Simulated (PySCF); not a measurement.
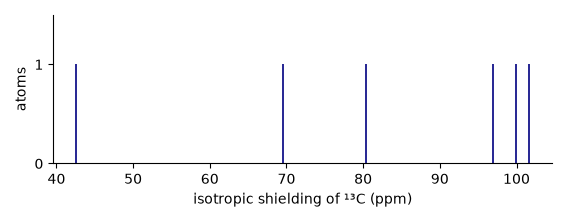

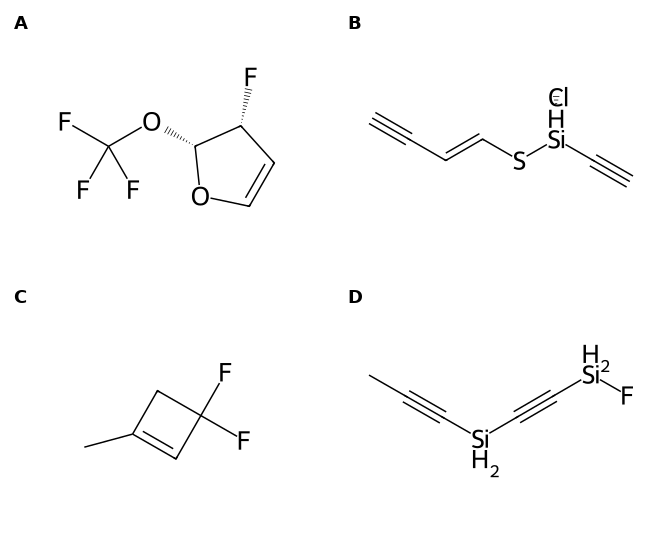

The sticks are computed shieldings of one of the molecules, for one fixed geometry (GFN2-xTB) with near-equal lines merged to their mean. Low shielding means a high chemical shift. Method: GIAO PBE0/pcSseg-1 NMR shielding, non-relativistic, gas phase (PySCF 2.14.0).

Question: Which molecule gives this pattern?

Answer: B, `C#C/C=C/S[Si@H](Cl)C#C`. Its 6 C atoms give lines at 42.5, 69.6, 80.3, 96.9, 99.9, 101.7 ppm.

The geometry is semi-empirical. Around Si such bond lengths and angles can be off by a tenth of an ångström or more and by several degrees, and values that hang on the shape move with them.

Time and hardware: 4 timed runs behind this (PBE0/pcSseg-1 NMR shielding; inputs of 13 to 15 atoms) took 15 to 43 s of wall time each, on one thread of Arm Neoverse V1 or Arm Neoverse V2. The hosts were shared with other jobs.
